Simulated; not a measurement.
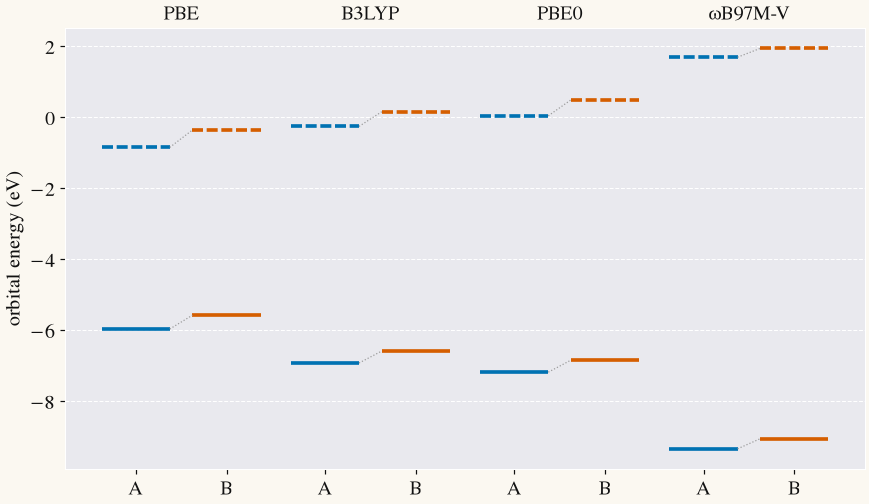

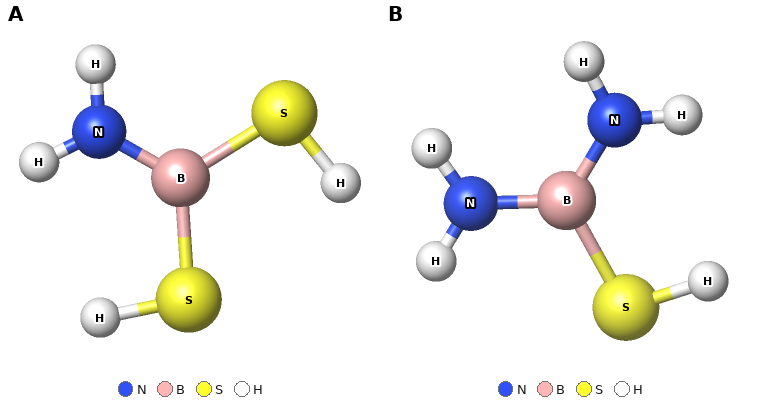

One change: A, BNH₄S₂ (SMILES NB(S)S), becomes B, BN₂H₅S (SMILES NB(N)S). SH on B is replaced by NH₂. HOMO (solid) and LUMO (dashed) computed in def2-TZVPP at PBE0-D4/def2-TZVP geometries, both minima by their frequencies, gas phase. Empty levels above zero depend strongly on the basis.

Q: What does the change do to HOMO and LUMO?

A: PBE: the HOMO rises by 0.39 eV, the LUMO rises by 0.49 eV, and the separation goes from 5.12 to 5.22 eV. B3LYP: the HOMO rises by 0.34 eV, the LUMO rises by 0.41 eV, and the separation goes from 6.67 to 6.74 eV. PBE0: the HOMO rises by 0.34 eV, the LUMO rises by 0.45 eV, and the separation goes from 7.22 to 7.33 eV. ωB97M-V: the HOMO rises by 0.29 eV, the LUMO rises by 0.25 eV, and the separation goes from 11.04 to 11.00 eV.

Q: Do the functionals agree on the effect?

A: They agree on the direction for both levels; the HOMO shift lies between 0.29 and 0.39 eV and the LUMO shift between 0.25 and 0.49 eV, while the separations themselves differ by up to 5.9 eV between functionals.
